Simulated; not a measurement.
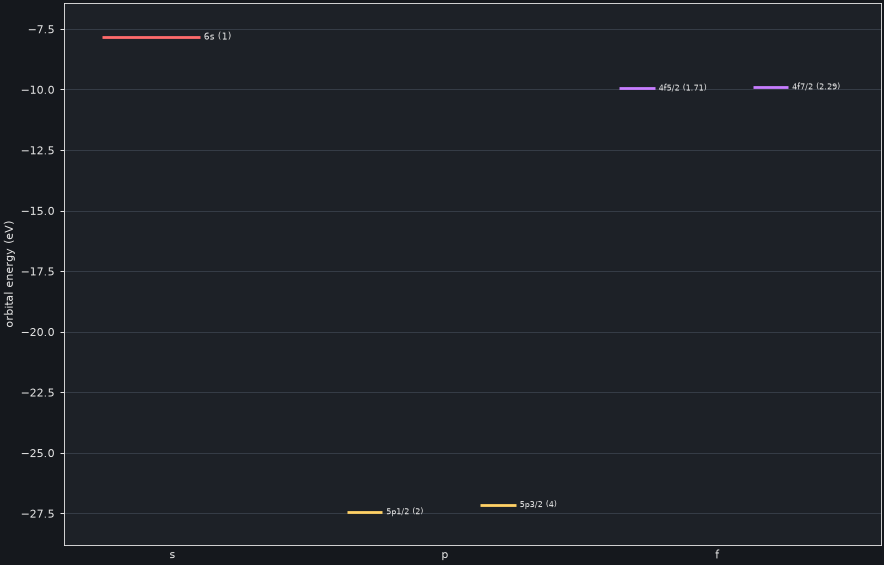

Figure 1. The outer levels are drawn by angular momentum (occupations in brackets, the lower j at the left of each column). The highest occupied level is 6s at −7.83 eV. The highest 3 occupied levels, from the top down, are 6s (−7.83 eV), 4f7/2 (−9.90 eV), 4f5/2 (−9.95 eV). Spin-orbit splittings: 4f 0.0501 eV, 5p 0.296 eV.

Atomic calculation, with input and output: Nd⁺

- system: Nd⁺ (Z = 60, 59 electrons) in the configuration [Xe] 4f4 6s1 (open shells shared over both j by 2j + 1). The speed of light is set to 411.108 atomic units.
- method: Dirac Kohn-Sham, BLYP, spin-unpolarised, spherical densities, point nucleus (the in-house radial solver)

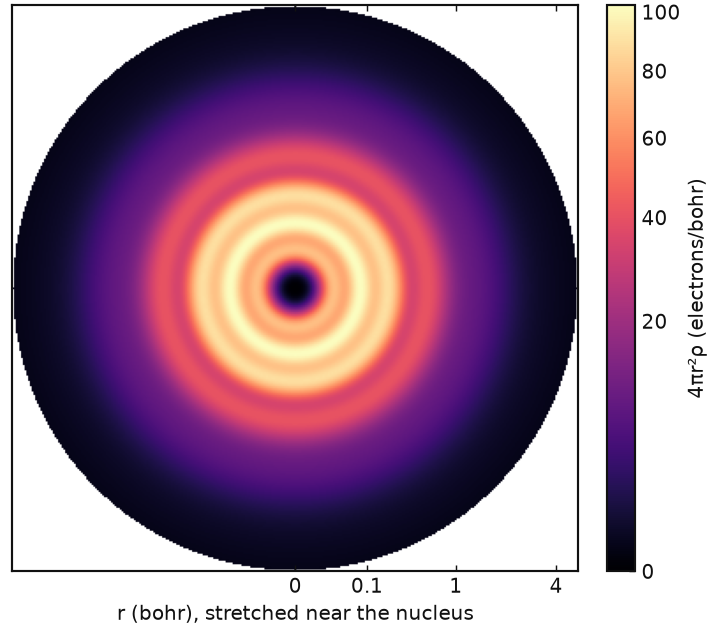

Figure 2. The radial density 4πr²ρ as a disc about the nucleus, with the radius drawn as r to the power 0.35. There are 4 maxima, at r = 0.0184, 0.0776, 0.209 and 0.578 bohr, parted by minima at 0.0338, 0.140 and 0.420 bohr, inside which lie 2.0, 11.4 and 29.2 electrons. The configuration has 6 principal shells, so not every shell has a maximum of its own.

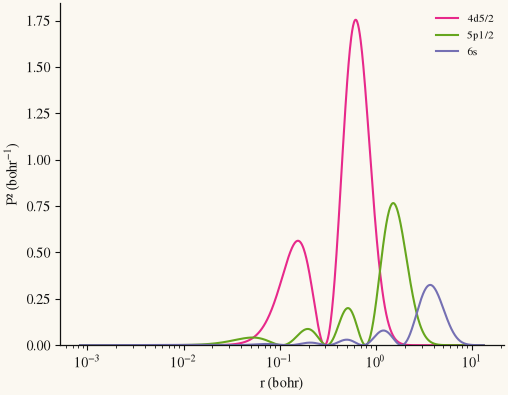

Figure 3. The radial probability densities P² (large components) of 4d5/2, 6s and 5p1/2. 4d5/2: outer maximum at 0.619 bohr, ⟨r⟩ = 0.707 bohr, 1 node, eigenvalue −124.2 eV; 5p1/2: outer maximum at 1.52 bohr, ⟨r⟩ = 1.75 bohr, 3 nodes, eigenvalue −27.4 eV; 6s: outer maximum at 3.69 bohr, ⟨r⟩ = 4.17 bohr, 5 nodes, eigenvalue −7.83 eV.

These pictures come from the run below.

**Input**
```
Z 60
configuration [Xe] 4f4 6s1
relativity Dirac
functional b88,lyp
spin unpolarised
j_filling average
nucleus point
c 411.108
```

Energies in input and log are in hartree, lengths in bohr.

**The program's output**
```
1s1/2   1   2.0000       -1519.86013151
2s1/2   1   2.0000        -239.11436082
2p1/2   1   2.0000        -226.61354314
2p3/2   1   4.0000        -224.70985864
3s1/2   1   2.0000         -51.88446582
3p1/2   1   2.0000         -46.43512314
3p3/2   1   4.0000         -46.05831400
3d3/2   1   4.0000         -35.97238376
3d5/2   1   6.0000         -35.88099151
4s1/2   1   2.0000         -10.33772933
4p1/2   1   2.0000          -8.27451640
4p3/2   1   4.0000          -8.19324758
4d3/2   1   4.0000          -4.58218375
4d5/2   1   6.0000          -4.56598904
4f5/2   1   1.7143          -0.36549019
4f7/2   1   2.2857          -0.36364814
5s1/2   1   2.0000          -1.55159417
5p1/2   1   2.0000          -1.00827746
5p3/2   1   4.0000          -0.99741065
6s1/2   1   1.0000          -0.28757222
Etot -9321.886204024395
Ekin 9389.989148419725
Encl -22146.899238554543
Eh 3650.859777259717
Exc -215.83589114929472
err 9.940189178998168e-09
it 13
```

**Key numbers**

- outcome: converged
- total energy: −9321.8862 hartree
- kinetic energy: 9389.9891 hartree
- electron–nucleus energy: −22146.8992 hartree
- Hartree energy: 3650.8598 hartree
- exchange–correlation energy: −215.835891 hartree
- radius at density 0.001 e/bohr³: 4.64 bohr
- SCF iterations: 13
- hardware: 1 CPU thread, shared host

**Notes**

The speed of light is 3 times its true value, so the relativistic shifts and splittings are not those of the real element.

Time and hardware: the run behind this took 0.25 s of wall time on one thread (processor not recorded).
